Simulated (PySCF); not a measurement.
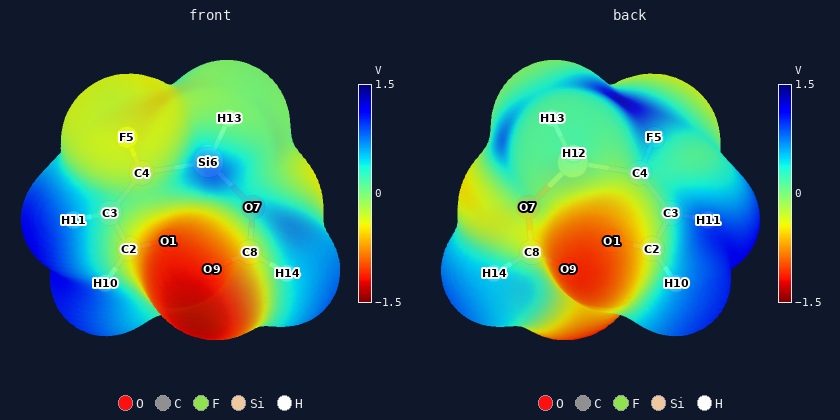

Figure 1: C$_{4}$H$_{5}$FO$_{3}$Si (SMILES O=C/C=C(/F)[SiH2]OC=O). The molecular electrostatic potential painted on the density surface at 0.001 e/bohr³, seen from the front and from behind; the colour scale runs from red (negative) to blue (positive).

Geometry: GFN2-xTB.

These are results of wB97X-D/def2-SVPD, SCF density, gas phase in PySCF 2.14.0, not measurements.

| atom | x (Å) | y (Å) | z (Å) |
| --- | --- | --- | --- |
| O | 0.6243 | 0.8140 | -1.2919 |
| C | 1.3451 | 1.1348 | -0.3683 |
| C | 1.5676 | 0.2810 | 0.7737 |
| C | 0.8484 | -0.8483 | 0.7924 |
| F | 1.0075 | -1.7143 | 1.7957 |
| Si | -0.4310 | -1.3264 | -0.5507 |
| O | -1.7642 | -0.3412 | -0.6508 |
| C | -2.0300 | 0.8098 | -0.0901 |
| O | -1.3818 | 1.3583 | 0.7497 |
| H | 1.8698 | 2.1009 | -0.3808 |
| H | 2.2593 | 0.5698 | 1.5490 |
| H | 0.1010 | -1.5292 | -1.8824 |
| H | -1.0417 | -2.5313 | 0.0224 |
| H | -2.9750 | 1.2215 | -0.4900 |

Which sites attract a positive test charge, and which a negative one?

Answer. A positive charge is drawn to the negative regions and a negative charge to the positive ones. The most negative region (about −1.3 V) lies over O9, the most positive (about +1.2 V) over the C, H and Si atoms. O9 is a likely acceptor of a hydrogen bond.

How polar is the molecule by this calculation?

Answer. Its dipole moment is 1.34 D.

Cost: the TDDFT wB97X-D/def2-SVPD run behind this (14 atoms in its input) took 2 min (wall time) on one thread of Arm Neoverse N1, with a peak memory of 1 GiB. The host was shared with other jobs, which can slow a run.
